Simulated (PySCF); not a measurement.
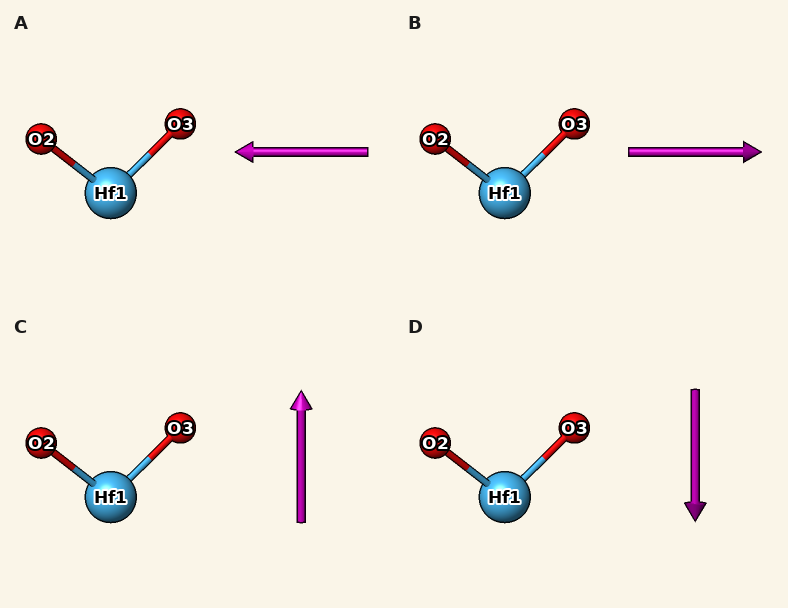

The same molecule four times, each with an arrow. The species is neutral and a spin singlet. The computed structure is the end point of a PBE0/def2-TZVP with core potentials optimisation. Method: RKS-based PBE0, Hf def2-TZVP with ECP60, O def2-TZVP; scalar-relativistic core potentials; density fitting (PySCF 2.14.0).

> Which arrow points along the dipole moment, from the negative to the positive end?

D. The dipole moment is 8.10 D; it points from the side of O2, O3 to the side of Hf1 (the outermost atoms at the two ends).

The search tried a few shapes and spins; others may lie lower.

Timing: the PySCF run behind this (3 atoms in its input) took 62 s of wall time on 2 threads of Arm Neoverse V1. The host was shared with other jobs.
